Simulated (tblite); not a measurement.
**Frequency calculation, with input and output: CH₃Cl₃Ge**

The run: frequency calculation of CH₃Cl₃Ge, SMILES Cl[C](Cl)(Cl)[GeH3]. Method and program: GFN1-xTB, R-SCC (tblite 0.8.0).

The geometry was optimised with GFN1-xTB.

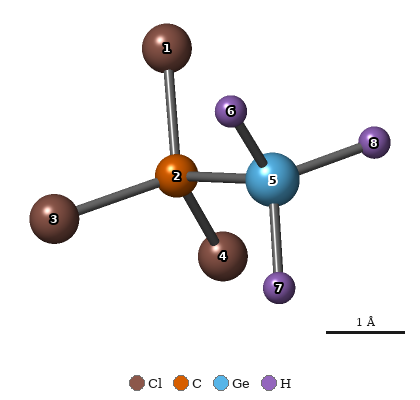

Fig. 1: The structure as given in the input (ball-and-stick view, seen at a tilt; atoms are numbered from 1 in the order of the input). Sticks mark near contacts.

**Input (xtb_job.py)**
```python
# GFN1-xTB harmonic vibrations
import json
import numpy as np
from tblite.interface import Calculator
from tblite.interface import symbols_to_numbers
from ase.data import atomic_masses

symbols = list(map(str, np.loadtxt("geom.xyz", skiprows=2, usecols=0, dtype=str, ndmin=1)))
numbers = np.array(symbols_to_numbers(symbols))
positions = np.loadtxt("geom.xyz", skiprows=2, usecols=(1, 2, 3), ndmin=2) / 0.5291772

calculator = Calculator("GFN1-xTB", numbers, positions, charge=0, uhf=0)
calculator.set("verbosity", 0)
calculator.set("accuracy", 0.01)
wfn = calculator.singlepoint()
h = 0.005  # bohr
n = positions.size
H, D = np.zeros((n, n)), np.zeros((n, 3))
for a in range(n):
    g, d = [], []
    for sign in (1, -1):
        x = positions.ravel().copy()
        x[a] += sign * h
        calculator.update(x.reshape(-1, 3))
        y = calculator.singlepoint()
        g.append(y.get('gradient').ravel())
        d.append(y.get('dipole'))
    H[a], D[a] = (g[0] - g[1]) / (2 * h), (d[0] - d[1]) / (2 * h)
mass = np.repeat(atomic_masses[numbers], 3)
H = (H + H.T) / 2 / np.sqrt(np.outer(mass, mass))
# project out translations and rotations
com = positions - atomic_masses[numbers] @ positions / atomic_masses[numbers].sum()
T = [np.tile(v, len(numbers)) for v in np.eye(3)] + [np.cross(com, v).ravel() for v in np.eye(3)]
U, sv, _ = np.linalg.svd((np.array(T) * np.sqrt(mass)).T)
Q = U[:, (sv > 1e-3 * sv.max()).sum():]
w, V = np.linalg.eigh(Q.T @ H @ Q)
freq = np.sign(w) * np.sqrt(np.abs(w)) * 5140.487
inten = (((Q @ V).T / np.sqrt(mass)) @ D) ** 2
inten = inten.sum(axis=1) * 974.88
print(f"E = {wfn.get('energy'):.8f} Eh, max gradient {np.abs(wfn.get('gradient')).max():.2e} Eh/bohr")
print("mode   frequency/cm^-1   IR/(km/mol)")
for i, (v, s) in enumerate(zip(freq, inten), 1):
    print(f"{i:4d} {v:14.2f} {s:14.3f}")
zpe = freq[freq > 0].sum() / 2 / 219474.63
print(f"imaginary modes: {(freq < -10).sum()}, zero-point energy {zpe:.6f} Eh = {zpe * 627.5095:.4f} kcal/mol")
out = {k: np.asarray(wfn.get(k)).tolist() for k in ("energy", "gradient", "charges", "dipole", "orbital-energies", "orbital-occupations")}
out.update(symbols=symbols, positions=(positions * 0.529177210903).tolist(), frequencies=freq.tolist(), intensities=inten.tolist(), zpe=zpe)
json.dump(out, open("results.json", "w"))
```

**File geom.xyz**
```
8
start geometry
Cl     1.130925    -1.381743     1.367825
C      0.510656    -0.763433    -0.158644
Cl     1.856914    -0.358946    -1.217484
Cl    -0.489352    -1.991813    -0.925422
Ge    -0.564511     0.843123     0.175019
H      0.311509     1.853649     0.814905
H     -1.073237     1.332182    -1.128854
H     -1.682903     0.466983     1.072664
```

Run on 1 thread of AMD EPYC (Zen 4), 64 GiB of memory available, shared host.

Launched with:
```bash
python xtb_job.py
```

**What the program printed**
```
E = -18.15300190 Eh, max gradient 1.74e-05 Eh/bohr
mode   frequency/cm^-1   IR/(km/mol)
   1         124.35          0.069
   2         124.46          0.068
   3         147.90          0.000
   4         215.74         15.800
   5         255.03          2.513
   6         255.04          2.513
   7         410.47          3.677
   8         523.90        127.793
   9         524.08        127.886
  10         763.44         21.239
  11         763.57         21.392
  12         765.18        305.221
  13         846.23        162.073
  14         846.32        161.755
  15         847.81          0.251
  16        2235.57        498.996
  17        2235.63        498.944
  18        2237.74         48.137
imaginary modes: 0, zero-point energy 0.032173 Eh = 20.1891 kcal/mol
```

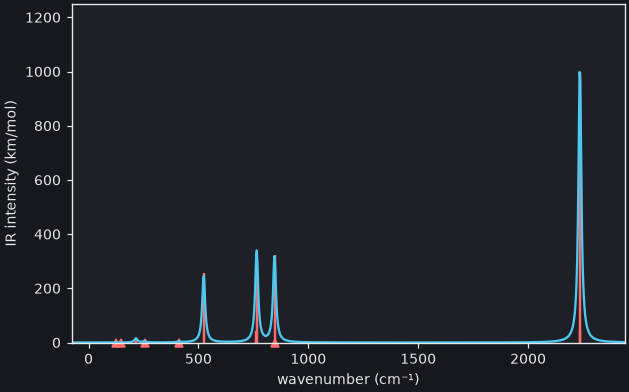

Fig. 2: Harmonic infrared spectrum, unscaled: sticks (degenerate modes added up, dark ones marked on the axis) with a Lorentzian envelope of 16 cm⁻¹ full width, scaled to the tallest stick. 18 modes from 124 to 2238 cm⁻¹, none imaginary. The strongest line is at 2236 cm⁻¹ (998 km/mol).

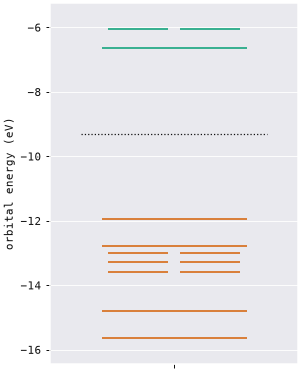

Fig. 3: Orbital energies near the frontier; the dotted line parts filled from empty levels, and levels within 0.02 eV of each other stand side by side. Highest filled −11.95 eV, lowest empty −6.65 eV, 5.30 eV apart.

**Summary**

- outcome: converged
- total energy: −18.153002 hartree
- basis functions: 46
- largest force: 0.001 eV/Å
- HOMO: −11.95 eV
- LUMO: −6.65 eV
- zero-point energy: 0.032173 hartree
- dipole moment: 0.83 D
- wavenumbers, lowest and highest: 124 and 2238 cm⁻¹
- peak memory: 0.067 GiB

Timing: the tblite run behind this (8 atoms in its input) took 0.42 s of wall time on one thread of AMD EPYC 9R14 (Zen 4). The machine was shared with other jobs, which can slow a run.
